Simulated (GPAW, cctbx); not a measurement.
# Where the spherical-atom model fails for PbO₂

PbO₂ in the tetragonal space group P4₂/mnm, a = 5.054 Å and c = 3.441 Å. X-ray intensities were simulated from a density by PBE in GPAW (a 550 eV cutoff and 4 × 4 × 6 k-points), with known thermal motion and noise (60,000 counts for the strongest reflection, and 1 % on top), and then refined in cctbx with spherical atoms, as is usual. The goodness of fit tells how far the misfit exceeds the noise, for three ranges of the data; d is the spacing of the reflecting planes.

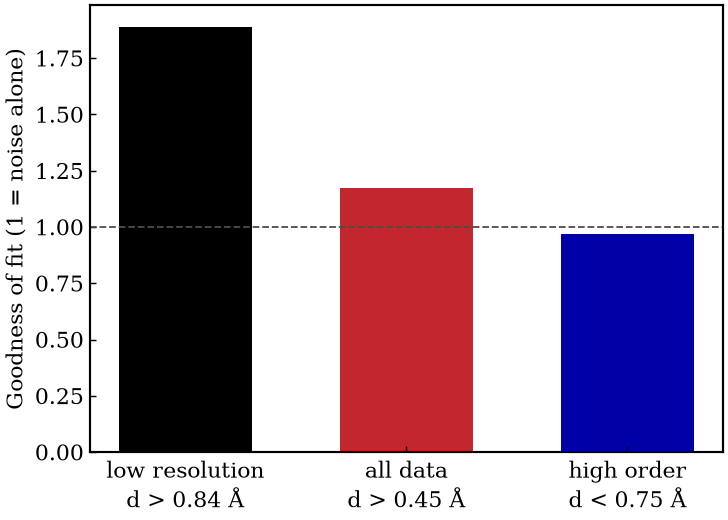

With the low-resolution data alone the goodness of fit is 1.9, with the high-order data 1.0. The shared and shifted outer electrons show at low angles; at high angles the cores do nearly all of the scattering, and they stay spherical. In all three fits the displacement parameters stay within 5 % or three standard uncertainties of the true ones.

```
          data  unique reflections  goodness of fit  R1 (%)
low resolution                  53             1.89    0.35
      all data                 304             1.18    0.30
    high order                 230             0.97    0.28
```

Wall times of the underlying runs (PbO2), on shared hosts:

| program | run | level | atoms | k-mesh | cutoff | hardware | runs | wall time |
| --- | --- | --- | --- | --- | --- | --- | --- | --- |
| GPAW | SCF and density | PBE | 6 | 6×4×4 | 550 eV | 4 MPI ranks of Arm Neoverse V2 | 1 | 13 s |
| cctbx | simulated reflections | – | – | – | – | 1 thread of Arm Neoverse V2 | 1 | 0.23 s |
| cctbx | refinement | – | – | – | – | 1 thread of Arm Neoverse V2 | 3 | 0.31 to 0.32 s each |

Each time is that of one step. Some steps read the files of earlier runs, which need not all be listed here.
